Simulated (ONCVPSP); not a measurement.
Run report: Tl, pseudopotential generation

System: thallium (Tl, Z = 81), core [Xe] 4f14, reference valence 5d10 6s2 6p1, valence charge 13.
Method: ONCV potential, PBE, scalar-relativistic, made with ONCVPSP 4.0.1.

### Outcome

```tsv
quantity	value
outcome	ended with an error
hardware	1 CPU thread, shared host
```

### Diagnosis

The generator stopped with the message “ERROR pspot: first pseudo wave function has node, program will stop”. In words: the optimised pseudo-wave of the first projector has a node, so the radial equation cannot be inverted for a potential. It was at work on the s channel when it stopped.

### The input
```
# ATOM AND REFERENCE CONFIGURATION
# atsym  z   nc   nv     iexc    psfile
  Tl 81.00   12    3        4      upf
#
#   n    l    f
    1    0    2.00
    2    0    2.00
    2    1    6.00
    3    0    2.00
    3    1    6.00
    3    2   10.00
    4    0    2.00
    4    1    6.00
    4    2   10.00
    4    3   14.00
    5    0    2.00
    5    1    6.00
    5    2   10.00
    6    0    2.00
    6    1    1.00
#
# PSEUDOPOTENTIAL AND OPTIMIZATION
# lmax
    2
#
#   l,   rc,      ep,       ncon, nbas, qcut
    0    1.80    0.00    4    8    3.70
    1    2.75    0.00    3    8    3.50
    2    1.95    0.00    4    8    9.80
#
# LOCAL POTENTIAL
# lloc, lpopt,  rc(5),   dvloc0
    4    5    1.40    0.00
#
# VANDERBILT-KLEINMAN-BYLANDER PROJECTORs
# l, nproj, debl
    0    2    1.00
    1    2    3.10
    2    2    0.40
#
# MODEL CORE CHARGE
# icmod, fcfact, rcfact
    3    4.25    1.70
#
# LOG DERIVATIVE ANALYSIS
# epsh1, epsh2, depsh
   -2.00    5.00    0.02
#
# OUTPUT GRID
# rlmax, drl
    6.00    0.01
#
# TEST CONFIGURATIONS
# ncnf
    4
# nvcnf
#   n    l    f
    3
    5    2   10.00
    6    0    2.00
    6    1    0.00
#
    3
    5    2   10.00
    6    0    1.00
    6    1    0.00
#
    3
    5    2   10.00
    6    0    0.00
    6    1    0.00
#
    3
    5    2   10.00
    6    0    1.00
    6    1    1.00
#
```

Command:
```bash
oncvpsp.x < Tl.dat > Tl.out
```

### Log (extracts)
```
ONCVPSP  (Optimized Norm-Conservinng Vanderbilt PSeudopotential)
scalar-relativistic version 4.0.1

#   n    l    f        energy (Ha)
    1    0    2.00    -3.1471668E+03
    2    0    2.00    -5.6033831E+02
    2    1    6.00    -4.8183772E+02
    3    0    2.00    -1.3374832E+02
    3    1    6.00    -1.1116036E+02
    3    2   10.00    -8.7788477E+01
    4    0    2.00    -2.9852210E+01
    4    1    6.00    -2.2449992E+01
    4    2   10.00    -1.3781815E+01
    4    3   14.00    -4.1903371E+00
    5    0    2.00    -4.8141927E+00
    5    1    6.00    -2.7965169E+00
    5    2   10.00    -5.6909593E-01
    6    0    2.00    -3.5081799E-01
    6    1    1.00    -8.7111997E-02

Reference configufation results
  iterations    24
  all-electron total energy (Ha)   -2.02459454D+04

Begin loop to  construct optimized pseudo wave functions
and semi-local pseudopoentials for all angular momenta

   Wellstate for l =  0  n =  7
     eigenvalue =   0.6492
     asymptotic potential =   1.1492
     half-point radius =  4.1871

Calculating optimized projector #   1

 for l=   0

    Fraction of norm inside rc  0.218697
    Optimizing pswf for qcut=   3.69 a_B^-1,  ecut=   6.80 Ha
    Residual kinetic energy error=  7.54D-04 Ha
 ERROR pspot:  first pseudo wave function has node,          program will stop
 ERROR pspot: try changing psp parameters for this l
```

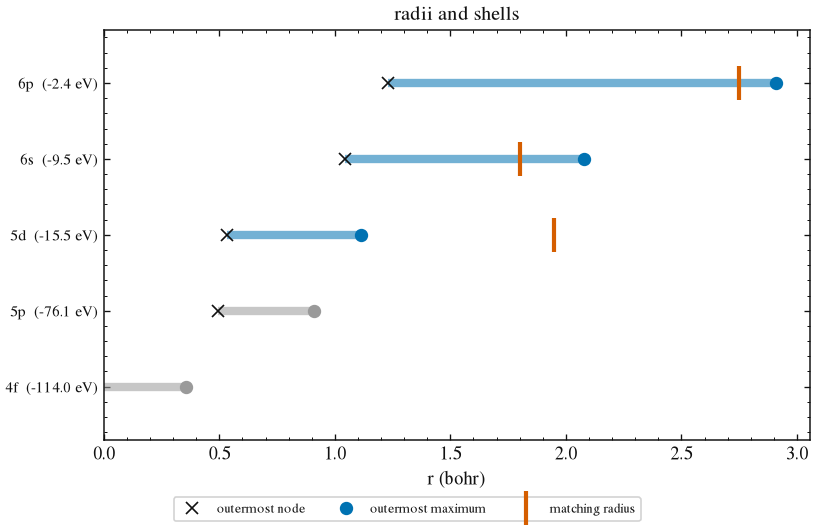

Fig. 1: Outer shells of the all-electron reference atom: each bar runs from the outermost node (or the nucleus) to the outermost maximum of u(r); the tick is the radius chosen for the pseudo-wave. Shells without a tick have no pseudo-wave of their own. Levels, nodes and maxima are from ld1.x, scalar-relativistic.

- Radii against the shells: 5d: 1.95 bohr, outside the maximum; 6s: 1.80 bohr, between node and maximum; 6p: 2.75 bohr, between node and maximum.

The ONCVPSP run behind this lasted 0.23 s of wall time on one thread (processor not recorded).
